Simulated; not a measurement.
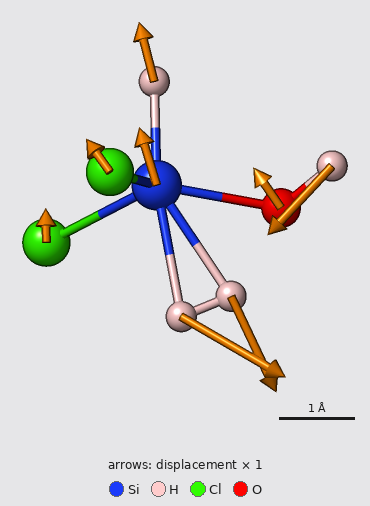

A relaxation of SiH4OCl2 (started from a transition state, displaced along its imaginary mode). The starting structure is drawn; orange arrows show the displacements, at their true length. The two geometries are superimposed by the best rigid fit.

Style: ball-and-stick. Shown face on.

Method: RKS PBE0-D4/def2-TZVP. Set-up: force threshold 0.005 eV/Å; at most 200 steps.

Question: Atoms of which element are displaced furthest, and by how much?

Answer: Hydrogen: up to 1.70 Å, against 0.82 Å for silicon.

Question: What happened in the run?

Answer: The energy falls by 178.9 kJ/mol in 53 accepted moves (61 points after the start). Largest force component: 3 eV/Å at the start, 0.0041 eV/Å at the end. The line search rejected the trial steps at points 8, 12, 15, 18, 28, 33, 56, 58 of the run, counted from 0. The forces were under the threshold at step 54 (counted from 0), but the run went on from there. The largest move after the best rigid fit is that of an H atom, 1.70 Å. By element the largest moves are H 1.70 Å, Si 0.82 Å, O 0.66 Å, Cl 0.57 Å. Some distances before and after: H–Si 1.807 → 4.012 Å, H–Si 1.834 → 4.016 Å, H–O 1.462 → 3.060 Å, O–Si 1.710 → 1.620 Å. Bond angles that change, for instance: Cl–Si–O 121.9° → 111.2°, Cl–Si–H 99.3° → 109.7°, H–Si–O 98.5° → 107.6°. Among other motions, groups turn about O–Si by about 125°.

Run time: the PBE0-D4/def2-TZVP run behind this (8 atoms in its input) needed 1.8 min on 4 threads (processor not recorded). The program was a development build.
